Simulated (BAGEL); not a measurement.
**B3LYP/6-31G(d) (density fitting with qzvpp-jkfit, spherical functions) run of C3H4FO− (SMILES C/C([O-])=C\F)**

What is the energy change on altering one bond length of C3H4FO− at B3LYP/6-31G* (density fitting with qzvpp-jkfit, spherical functions)? 

Program for the calculation: BAGEL 1.2.2.

## Step 1: The system as given

C3H4FO− has 9 atoms, charge -1, and is taken as a singlet. SMILES: `C/C([O-])=C\F`. The shape is that of a GFN2-xTB optimisation.

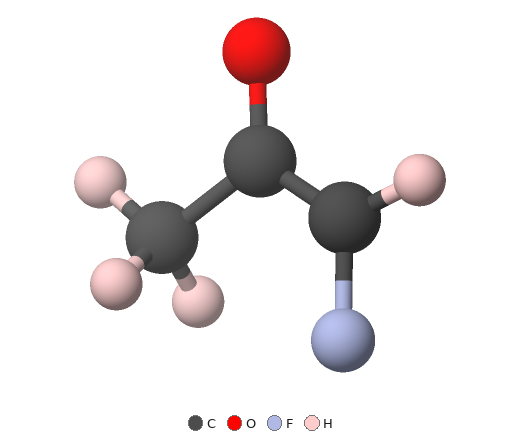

Viewed from a chosen angle; carbon dark grey, oxygen red, fluorine light blue, hydrogen pink.

## Step 2: The energy at B3LYP/6-31G(d) (density fitting with qzvpp-jkfit, spherical functions)

input.json reads:

```json
{ "bagel": [

{
  "title": "molecule",
  "basis": "6-31gs.json",
  "df_basis": "qzvpp-jkfit",
  "angstrom": true,
  "geometry": [
    { "atom": "C", "xyz": [      -0.010330,      -0.822360,      -0.765880 ] },
    { "atom": "C", "xyz": [       0.501460,      -0.012510,       0.445050 ] },
    { "atom": "O", "xyz": [       1.549860,      -0.398710,       1.043670 ] },
    { "atom": "C", "xyz": [      -0.224780,       1.076820,       0.786950 ] },
    { "atom": "F", "xyz": [      -1.385140,       1.449610,       0.073730 ] },
    { "atom": "H", "xyz": [      -1.025060,      -1.178630,      -0.585270 ] },
    { "atom": "H", "xyz": [       0.645600,      -1.675650,      -0.931410 ] },
    { "atom": "H", "xyz": [      -0.022980,      -0.200420,      -1.661720 ] },
    { "atom": "H", "xyz": [      -0.028630,       1.761850,       1.594890 ] }
  ]
},

{ "title": "ks", "xc_func": "b3lyp", "charge": -1 },

{ "title": "print", "file": "orbitals.molden", "orbitals": true }

]}
```

The basis set 6-31G* is read from a file made from the Basis Set Exchange's data (not shown).

Started as:

```
BAGEL_NUM_THREADS=1 BAGEL input.json > input.out
```

The program printed:

```text
* using 1 threads per process

  ===============================================================
  ===============================================================

  *** Geometry ***

  { "atom" : "C", "xyz" : [     -0.019521,     -1.554035,     -1.447303 ] },
  { "atom" : "C", "xyz" : [      0.947622,     -0.023640,      0.841023 ] },
  { "atom" : "O", "xyz" : [      2.928811,     -0.753453,      1.972250 ] },
  { "atom" : "C", "xyz" : [     -0.424773,      2.034895,      1.487120 ] },
  { "atom" : "F", "xyz" : [     -2.617535,      2.739366,      0.139330 ] },
  { "atom" : "H", "xyz" : [     -1.937083,     -2.227288,     -1.106000 ] },
  { "atom" : "H", "xyz" : [      1.220007,     -3.166520,     -1.760110 ] },
  { "atom" : "H", "xyz" : [     -0.043426,     -0.378739,     -3.140196 ] },
  { "atom" : "H", "xyz" : [     -0.054103,      3.329414,      3.013905 ] },

  Number of auxiliary basis functions:      451

  Since a DF basis is specified, we compute 2- and 3-index integrals:
    o Being stored without compression. Storage requirement is 0.022 GB

  Number of basis functions:       78
  Number of electrons      :       39

    * METHOD: MOLECULE                             0.20

  *** Kohn-Sham DFT ***

    * Removing 17098 points whose weight is below 1.00e-10
    * Grid points: 117056

  === Nuclear Repulsion ===
   164.4126459913

       - DIIS with orbital gradients will be used.

  === KS iteration (b3lyp / 6-31gs.json) ===
      0       -251.20993264          0.14275153           0.32
      1       -186.63184556          0.17890374           0.31
      2       -214.17075274          0.16280615           0.31
      3       -281.99241026          0.11129085           0.31
      4       -291.27546823          0.03209418           0.30
      5       -290.81726420          0.04501420           0.30
      6       -291.69000149          0.01099185           0.31
      7       -291.71608496          0.00856293           0.30
      8       -291.73462299          0.00597306           0.32
      9       -291.74946934          0.00219497           0.32
     10       -291.75150936          0.00023968           0.32
     11       -291.75153630          0.00003720           0.31
     12       -291.75153665          0.00002255           0.32
     13       -291.75153687          0.00000768           0.32
     14       -291.75153689          0.00000398           0.31
     15       -291.75153690          0.00000070           0.32
     16       -291.75153690          0.00000082           0.32
     17       -291.75153690          0.00000014           0.33
     18       -291.75153690          0.00000004           0.32
     19       -291.75153690          0.00000002           0.32
     20       -291.75153690          0.00000001           0.32
    * SCF iteration converged.

    * Permanent dipole moment:
           (    0.926468,    -0.090373,     0.761352) a.u.

    * METHOD: KS                                   7.22

    * METHOD: PRINT                                0.02

  ===============================================================
```

Wall time 7.8 s (1 thread of Arm Neoverse V1, shared host); peak memory 0.43 GiB.

## Step 3: The distorted shape, same level

input.json reads:

```json
{ "bagel": [

{
  "title": "molecule",
  "basis": "6-31gs.json",
  "df_basis": "qzvpp-jkfit",
  "angstrom": true,
  "geometry": [
    { "atom": "C", "xyz": [   -0.324856,   -0.706498,   -0.945470 ] },
    { "atom": "C", "xyz": [    0.186934,    0.103352,    0.265460 ] },
    { "atom": "O", "xyz": [    1.549860,   -0.398710,    1.043670 ] },
    { "atom": "C", "xyz": [   -0.539306,    1.192682,    0.607360 ] },
    { "atom": "F", "xyz": [   -1.699666,    1.565472,   -0.105860 ] },
    { "atom": "H", "xyz": [   -1.339586,   -1.062768,   -0.764860 ] },
    { "atom": "H", "xyz": [    0.331074,   -1.559788,   -1.111000 ] },
    { "atom": "H", "xyz": [   -0.337506,   -0.084558,   -1.841310 ] },
    { "atom": "H", "xyz": [   -0.343156,    1.877712,    1.415300 ] }
  ]
},
{
  "title": "ks",
  "xc_func": "b3lyp",
  "charge": -1
},
{
  "title": "print",
  "file": "orbitals.molden",
  "orbitals": true
}

]}
```

The basis set 6-31G* is read from a file made from the Basis Set Exchange's data (not shown).

Started as:

```
BAGEL_NUM_THREADS=1 BAGEL input.json > input.out
```

The program printed:

```text
* using 1 threads per process

  ===============================================================
  ===============================================================

  *** Geometry ***

  { "atom" : "C", "xyz" : [     -0.613889,     -1.335088,     -1.786679 ] },
  { "atom" : "C", "xyz" : [      0.353254,      0.195307,      0.501647 ] },
  { "atom" : "O", "xyz" : [      2.928811,     -0.753453,      1.972250 ] },
  { "atom" : "C", "xyz" : [     -1.019141,      2.253842,      1.147744 ] },
  { "atom" : "F", "xyz" : [     -3.211903,      2.958313,     -0.200046 ] },
  { "atom" : "H", "xyz" : [     -2.531451,     -2.008340,     -1.445376 ] },
  { "atom" : "H", "xyz" : [      0.625639,     -2.947572,     -2.099486 ] },
  { "atom" : "H", "xyz" : [     -0.637794,     -0.159791,     -3.479572 ] },
  { "atom" : "H", "xyz" : [     -0.648471,      3.548361,      2.674529 ] },

  Number of auxiliary basis functions:      451

  Since a DF basis is specified, we compute 2- and 3-index integrals:
    o Being stored without compression. Storage requirement is 0.022 GB

  Number of basis functions:       78
  Number of electrons      :       39

    * METHOD: MOLECULE                             0.21

  *** Kohn-Sham DFT ***

    * Removing 16540 points whose weight is below 1.00e-10
    * Grid points: 117614

  === Nuclear Repulsion ===
   155.6656379947

       - DIIS with orbital gradients will be used.

  === KS iteration (b3lyp / 6-31gs.json) ===
      0       -253.17932787          0.15611139           0.34
      1       -190.44544830          0.18403312           0.33
      2       -208.42538723          0.16181114           0.33
      3       -280.03762748          0.13249076           0.33
      4       -289.04058745          0.07026570           0.34
      5       -281.64676109          0.11439564           0.33
      6       -291.31140516          0.02802445           0.33
      7       -291.15014715          0.03664401           0.33
      8       -291.60002696          0.01389146           0.33
      9       -291.68016876          0.00320799           0.33
     10       -291.68254274          0.00195029           0.33
     11       -291.68419360          0.00039776           0.33
     12       -291.68427329          0.00006032           0.33
     13       -291.68427500          0.00003918           0.32
     14       -291.68427567          0.00001029           0.32
     15       -291.68427572          0.00000394           0.32
     16       -291.68427572          0.00000118           0.32
     17       -291.68427572          0.00000062           0.32
     18       -291.68427572          0.00000015           0.32
     19       -291.68427572          0.00000016           0.32
     20       -291.68427572          0.00000002           0.32
     21       -291.68427572          0.00000001           0.32
    * SCF iteration converged.

    * Permanent dipole moment:
           (    1.603233,    -0.474944,     1.022851) a.u.

    * METHOD: KS                                   7.80

    * METHOD: PRINT                                0.02

  ===============================================================
```

Wall time 8.4 s (1 thread of Arm Neoverse V1, shared host); peak memory 0.43 GiB.

## Step 4: Results

Level: B3LYP/6-31G* (density fitting with qzvpp-jkfit, spherical functions).

| quantity | value |
| --- | --- |
| first shape: total energy | -291.75154 Eh |
| first shape: HOMO energy | 1.69 eV |
| first shape: LUMO energy | 7.89 eV |
| first shape: HOMO–LUMO gap (to an unbound level, set by the basis) | 6.20 eV |
| distorted shape: total energy | -291.68428 Eh |
| distorted shape: HOMO energy | 1.39 eV |
| distorted shape: LUMO energy | 6.71 eV |
| distorted shape: HOMO–LUMO gap (to an unbound level, set by the basis) | 5.31 eV |
| energy change with the C2–O3 bond stretched from 1.268 to 1.648 Å | 1.830 eV |

**Reading.** With the C2–O3 bond stretched from 1.268 to 1.648 Å the energy rises by 1.83 eV (42 kcal/mol). The first shape isn't relaxed at this level, so the change isn't measured from a minimum. The HOMO (first shape) lies at positive energy, 1.69 eV, from the functional's self-interaction, a short basis or an electron that isn't bound; only total energies against the neutral tell. The HOMO (distorted shape) lies at positive energy, 1.39 eV, from the functional's self-interaction, a short basis or an electron that isn't bound; only total energies against the neutral tell.
